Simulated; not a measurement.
```xyz
10

Ga    0.1086    0.3075   -0.0869
H    -0.0072    0.1623    1.4681
Cl    1.8147    1.1936   -1.0358
O    -1.1702   -0.2302   -1.1823
H    -2.0309   -0.4301   -0.8502
O     0.4326   -2.4308    1.0400
Al   -0.5311   -3.6922    0.4278
H     0.1870   -4.7819   -0.4395
H    -2.0773   -3.6735    0.7331
H     0.2381   -1.6901    1.6326
```

Not at a stationary point (largest force 1.7 eV/Å).

Method: RHF/def2-SVP.

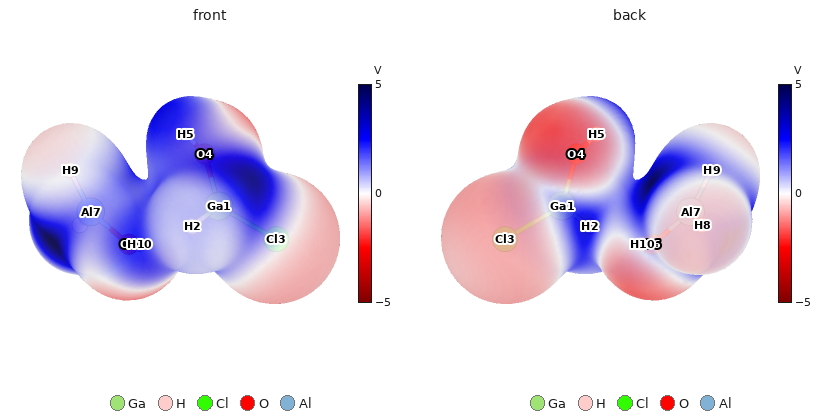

ClGaH$_{2}$O···AlH$_{3}$O. The molecular electrostatic potential painted on the density surface at 0.002 e/bohr³, seen from the front and from behind; the colour scale runs from red (negative) to blue (positive).

Where is the surface potential most negative and most positive?

The most negative region (about −1.8 V, or −42 kcal/mol for a unit charge) lies over O4, the most positive (about +4.7 V, or +108 kcal/mol for a unit charge) over Al7. O4 is a likely acceptor of a hydrogen bond.

A run of the calculation behind this (10 atoms in its input) needed 41 s on 2 threads of Arm Neoverse V1, with a peak memory of 0.31 GiB. The host was shared, and the program was a development build.
